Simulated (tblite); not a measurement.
## Run report: C$_{5}$H$_{8}$NPSi, relaxed scan

C$_{5}$H$_{8}$NPSi, computed with GFN2-xTB relaxed scan under a harmonic restraint, gas phase (tblite 0.8.0).

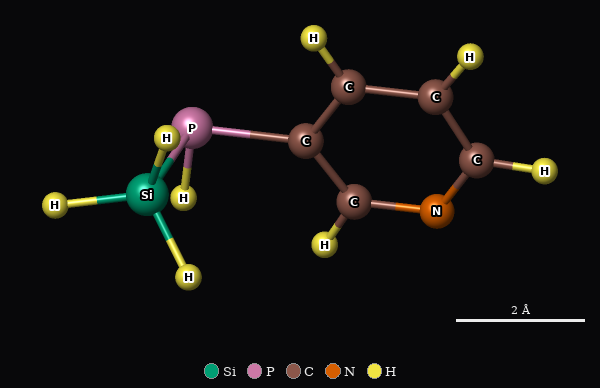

*The structure (ball-and-stick view, seen at a tilt).*

Bond lengths as drawn: C–C 1.38 to 1.39 Å, C–H 1.08 Å, C–N 1.32 Å, C–P 1.82 Å, H–P 1.39 Å, H–Si 1.46 Å and P–Si 2.24 Å.

**Input**
```
{"job": {"xc": "GFN2-xTB", "basis": "xTB", "coordinate": [["t", [11, 0, 2, 1], 0.3333333333333333], ["t", [0, 2, 11, 1], 0.3333333333333333], ["t", [2, 11, 0, 1], 0.3333333333333333]], "kind": "drive"}, "charge": 0, "multiplicity": 1}
Si    -2.726951     0.235591     0.502699
P     -1.555115    -0.100316    -1.378388
C      0.097499    -0.134910    -0.627945
C      0.736481     1.059050    -0.297434
C      2.004367     1.015871     0.253066
C      2.595877    -0.224280     0.444926
N      2.005225    -1.362295     0.121637
C      0.797302    -1.319534    -0.400546
H     -2.345323    -0.667803     1.590599
H     -2.472272     1.618470     0.908901
H     -4.129825     0.038186     0.145280
H     -1.720993    -1.481080    -1.403222
H      0.238904     2.003596    -0.473294
H      2.523780     1.922753     0.522736
H      3.585874    -0.316624     0.871364
H      0.357569    -2.277730    -0.653393
```

The first line tells a small driver script what to run in tblite; the rest is the geometry in Å.

Launch command:
```bash
OMP_NUM_THREADS=1 python <driver script> task.json out
```

**Output**
```
point  coordinate     E/eV
  0     40.700     -596.77530
  1     28.500     -596.46563
  2     14.800     -596.15946
  3      0.300     -596.00835
  4    -14.800     -596.13801
  5    -28.600     -596.46797
  6    -40.200     -596.75174
  7    -50.000     -596.89113
```

**Results in brief**

```json
{"quantity": "outcome", "value": "converged"}
{"quantity": "hardware", "value": "1 CPU thread, shared host"}
{"quantity": "wall time", "value": "2.8 s"}
{"quantity": "peak memory", "value": "0.19 GiB"}
```

Hardware used: one thread of Arm Neoverse V2. The machine was shared with other jobs.
